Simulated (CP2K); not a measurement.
# NCO (nco radical): UPade/SZV-MOLOPT-SR-GTH (core potential)

What is the vertical doublet–quartet gap of NCO (nco radical) at UPade/SZV-MOLOPT-SR-GTH (core potential)? 

The calculation is run with CP2K 2026.2.

5 further runs of the same task are left out: 3 that didn't finish, 2 set aside as unsound or not needed.

**1. Starting point**

NCO: 3 atoms, total charge 0, spin state doublet. SMILES: `[N]=C=O`. The shape is that of a PBE0-D4/def2-TZVP optimisation.

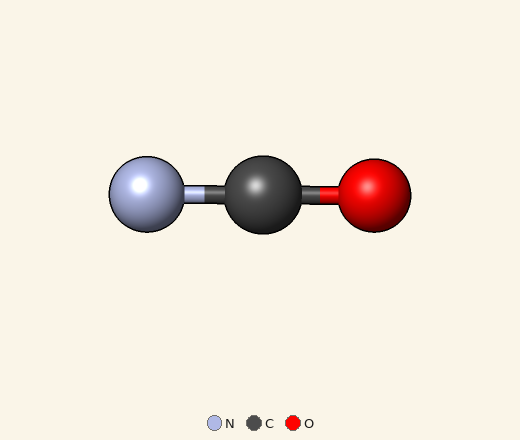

The structure, seen from a chosen angle (nitrogen light blue, carbon dark grey, oxygen red).

**2. A single-point energy at UPade/SZV-MOLOPT-SR-GTH (core potential)**

Input file job.inp:

```
&GLOBAL
 PROJECT_NAME job
 RUN_TYPE ENERGY
 PRINT_LEVEL MEDIUM
&END GLOBAL

&FORCE_EVAL
 METHOD QUICKSTEP
 &DFT
  BASIS_SET_FILE_NAME BASIS_MOLOPT
  POTENTIAL_FILE_NAME GTH_POTENTIALS
  CHARGE 0
  MULTIPLICITY 2
  SPIN_POLARIZED T
  &QS
   METHOD GPW
   EPS_DEFAULT 1.0E-10
  &END QS
  &MGRID
   CUTOFF 400
   REL_CUTOFF 50
   NGRIDS 4
  &END MGRID
  &POISSON
   PERIODIC NONE
   POISSON_SOLVER MULTIPOLE
  &END POISSON
  &SCF
   SCF_GUESS ATOMIC
   EPS_SCF 1.0E-06
   MAX_SCF 30
   &OT ON
    MINIMIZER DIIS
    PRECONDITIONER FULL_ALL
   &END OT
   &OUTER_SCF
    EPS_SCF 1.0E-06
    MAX_SCF 10
   &END OUTER_SCF
  &END SCF
  &XC
   &XC_FUNCTIONAL PADE
   &END XC_FUNCTIONAL
  &END XC
  &PRINT
   &MOMENTS
    PERIODIC F
    REFERENCE COM
    MAX_MOMENT 1
   &END MOMENTS
   &MO_CUBES
    NLUMO 3
    NHOMO -1
    WRITE_CUBE F
   &END MO_CUBES
   &HIRSHFELD OFF
   &END HIRSHFELD
  &END PRINT
 &END DFT
 &SUBSYS
  &CELL
   ABC [angstrom] 8.9 7.8 8.2
   PERIODIC NONE
  &END CELL
  &COORD
   SCALED T
   N    0.60801124   0.55385897   0.57013415
   C    0.49767416   0.49884615   0.49848780
   O    0.39198876   0.44614103   0.42986585
  &END COORD
  &KIND N
   BASIS_SET SZV-MOLOPT-SR-GTH-q5
   POTENTIAL GTH-PADE-q5
  &END KIND
  &KIND C
   BASIS_SET SZV-MOLOPT-SR-GTH-q4
   POTENTIAL GTH-PADE-q4
  &END KIND
  &KIND O
   BASIS_SET SZV-MOLOPT-SR-GTH-q6
   POTENTIAL GTH-PADE-q6
  &END KIND
 &END SUBSYS
&END FORCE_EVAL
```

The run is started by

```console
$ OMP_NUM_THREADS=1 cp2k.psmp -i job.inp > job.out 2>&1
```

The program printed:

```text
CP2K| version string:                                       CP2K version 2026.2
[...]
 GLOBAL| Method name                                                        CP2K
[...]
 GLOBAL| Run type                                                         ENERGY
[...]
 DFT| Spin unrestricted (spin-polarized) Kohn-Sham calculation               UKS
 DFT| Multiplicity                                                             2
[...]
 DFT| Charge                                                                   0
[...]
 FUNCTIONAL| PADE:
 QS| Method:                                                                 GPW
[...]
 QS| Density cutoff [a.u.]:                                                200.0
[...]
 QS| Relative density cutoff [a.u.]:                                        25.0
[...]
                             - Atoms:                                          3
[...]
                             - Spherical basis functions:                     12
[...]
 Number of electrons:                                                          8
[...]
     1 OT DIIS     0.15E+00    0.5     0.28266076       -30.0205793523 -3.00E+01
[...]
    24 OT DIIS     0.15E+00    0.7     0.00000056       -31.3282605898 -9.00E-09
  *** SCF run converged in    24 steps ***
[...]
  Overlap energy of the core charge distribution:               0.00000551155947
  Self energy of the core charge distribution:                -78.33848028021816
  Core Hamiltonian energy:                                     22.42533401019166
  Hartree energy:                                              31.96706001065721
  Exchange-correlation energy:                                 -7.38217984195945
  Total energy:                                               -31.32826058976927
[...]
                     Mulliken Population Analysis
 #  Atom  Element  Kind  Atomic population (alpha,beta) Net charge  Spin moment
       1     N        1         2.890309     2.243761    -0.134070     0.646548
       2     C        2         1.760739     1.809339     0.429921    -0.048600
       3     O        3         3.348951     2.946900    -0.295851     0.402052
 # Total charge and spin        8.000000     7.000000     0.000000     1.000000
[...]
  Dipole moment [Debye]
    X=  0.4088518E-01 Y=  0.1732069E-01 Z=  0.2369918E-01  Total=      0.0503315
[...]
 HOMO - LUMO gap [eV] :    0.079200
 ENERGY| Total FORCE_EVAL ( QS ) energy [hartree]            -31.328260589769272
[...]
```

It took 37 s on 1 thread of Intel Xeon Platinum 8375C at 2.90GHz (Ice Lake), shared host; peak memory 0.55 GiB.

**3. The quartet at the same level**

Input file calc.inp:

```
&force_eval
  method QS
  &dft
    basis_set_file_name BASIS_MOLOPT
    potential_file_name GTH_POTENTIALS
    charge 0
    multiplicity 4
    unrestricted_kohn_sham T
    &qs
      method GPW
      eps_default 1.0E-10
    &end
    &mgrid
      cutoff 400
      rel_cutoff 50
      ngrids 4
    &end
    &poisson
      periodic NONE
      poisson_solver MULTIPOLE
    &end
    &scf
      scf_guess ATOMIC
      eps_scf 1.0E-06
      max_scf 40
      &ot ON
        minimizer DIIS
        preconditioner FULL_SINGLE_INVERSE
      &end
      &outer_scf
        eps_scf 1.0E-06
        max_scf 5
      &end
    &end
    &xc
      &xc_functional PADE
      &end
    &end
    &print
      &moments
        periodic F
        reference COM
        max_moment 1
      &end
      &mo_cubes
        nlumo 1
        nhomo -1
        write_cube F
      &end
      &hirshfeld OFF
      &end
    &end
  &end
  &subsys
    &cell
      abc [angstrom] 8.9 7.8 8.2
      periodic NONE
    &end
    &coord
      UNIT bohr
      N      1.8296328     0.7995431     1.0945294
      C     -0.0260782    -0.0113384    -0.0156847
      O     -1.8035546    -0.7882048    -1.0790336
    &end
    &topology
      &center_coordinates
      &end
    &end
    &kind N
      basis_set SZV-MOLOPT-SR-GTH-q5
      potential GTH-PADE-q5
    &end
    &kind C
      basis_set SZV-MOLOPT-SR-GTH-q4
      potential GTH-PADE-q4
    &end
    &kind O
      basis_set SZV-MOLOPT-SR-GTH-q6
      potential GTH-PADE-q6
    &end
  &end
&end

&global
  project calc
  run_type ENERGY
  print_level MEDIUM
&end
```

The run is started by

```console
$ OMP_NUM_THREADS=1 cp2k.psmp -i calc.inp > calc.out 2>&1
```

The program printed:

```text
CP2K| version string:                                       CP2K version 2026.2
[...]
 GLOBAL| Method name                                                        CP2K
[...]
 GLOBAL| Run type                                                         ENERGY
[...]
 DFT| Spin unrestricted (spin-polarized) Kohn-Sham calculation               UKS
 DFT| Multiplicity                                                             4
[...]
 DFT| Charge                                                                   0
[...]
 FUNCTIONAL| PADE:
 QS| Method:                                                                 GPW
[...]
 QS| Density cutoff [a.u.]:                                                200.0
[...]
 QS| Relative density cutoff [a.u.]:                                        25.0
[...]
                             - Atoms:                                          3
[...]
                             - Spherical basis functions:                     12
[...]
 Number of electrons:                                                          9
[...]
     1 OT DIIS     0.80E-01    0.5     0.21341628       -30.2396453502 -3.02E+01
[...]
    37 OT DIIS     0.80E-01    0.7     0.00000084       -31.0925045471 -1.21E-08
  *** SCF run converged in    37 steps ***
[...]
  Overlap energy of the core charge distribution:               0.00000551156537
  Self energy of the core charge distribution:                -78.33848028021816
  Core Hamiltonian energy:                                     23.07166351283464
  Hartree energy:                                              31.65233651708083
  Exchange-correlation energy:                                 -7.47802980840982
  Total energy:                                               -31.09250454714714
[...]
                     Mulliken Population Analysis
 #  Atom  Element  Kind  Atomic population (alpha,beta) Net charge  Spin moment
       1     N        1         3.319455     1.732686    -0.052141     1.586769
       2     C        2         2.158283     1.537605     0.304112     0.620678
       3     O        3         3.522262     2.729709    -0.251971     0.792553
 # Total charge and spin        9.000000     6.000000     0.000000     3.000000
[...]
  Dipole moment [Debye]
    X=  0.3035237E+00 Y=  0.1321993E+00 Z=  0.1810241E+00  Total=      0.3773235
[...]
 HOMO - LUMO gap [eV] :    1.040949
 ENERGY| Total FORCE_EVAL ( QS ) energy [hartree]            -31.092504547147136
[...]
```

It took 77 s on 1 thread of Intel Xeon Platinum 8375C at 2.90GHz (Ice Lake), shared host; peak memory 0.55 GiB.

**4. What came out**

Level: UPade/SZV-MOLOPT-SR-GTH (core potential).

```
                                        quantity         value
                           doublet: total energy  -31.32826 Eh
                          doublet: dipole moment        0.05 D
     doublet: HOMO energy (highest over α and β)      -8.24 eV
      doublet: LUMO energy (lowest over α and β)      -8.16 eV
                                   doublet: ⟨S²⟩         0.754
                           quartet: total energy  -31.09250 Eh
                          quartet: dipole moment        0.38 D
     quartet: HOMO energy (highest over α and β)      -1.27 eV
                                   quartet: ⟨S²⟩         3.753
vertical energy of the quartet above the doublet      6.415 eV
```

In words: At this shape the quartet lies 6.42 eV (148 kcal/mol) above the doublet. In a minimal basis such a difference can be off by several eV, whatever the method.
